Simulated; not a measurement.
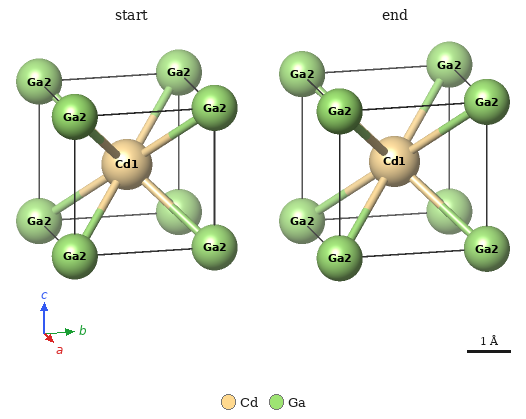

The structure of a crystal of CdGa (a generated structure, set up in Pm-3m) (coarse preliminary run) before (left) and after (right) a relaxation, at one scale.

Style: ball-and-stick. Shown: the cell of the calculation, slightly off an axis.

Theory: DFT PBE, scalar-relativistic, plane waves, PAW.

The input:
```yaml
crystal:
  lattice:
    - [3.359842249, 0.0, 0.0]
    - [0.0, 3.359842249, 0.0]
    - [0.0, 0.0, 3.359842249]
  atoms:
    - { symbol: Cd, position: [0.5, 0.5, 0.5] }
    - { symbol: Ga, position: [0.0, 0.0, 0.0] }
basis:
  ecutwfc: 420
kpoints:
  mp_grid: { grid: [6, 6, 6] }
hamiltonian:
  xc: pbe
scf:
  occupations: { method: gaussian, width: 0.1 }
output:
  forces: true
  stress: true
  eigenvalues: true
relax:
  adjacent_minimum: "off"
  f_tol: 0.05
  max_steps: 80
  cell: { stress_tol: 0.5 }
```

> What changed between the two?

Over 2 accepted moves (3 points after the start) the energy falls by 80.4 meV per atom. All forces vanish by symmetry, so only the cell relaxes. Pressure: 8.97 GPa at the start and 0.13 GPa at the end. The SCF was repeated once at an unchanged geometry on a basis and grid sized afresh for the cell, which shifted the energy by 0.9 meV per atom at most. No atom moves by more than 0.005 Å relative to the cell. The drawn cell changes as follows: a = b = c 3.360 → 3.538 Å (+5.3 %); the volume changes by +16.8 %. Near-neighbour distances that change, for instance: Cd1–Ga2 2.910 → 3.064 Å. The space group stays Pm-3m (No. 221). The run took of the order of 6 core-seconds on a shared host.
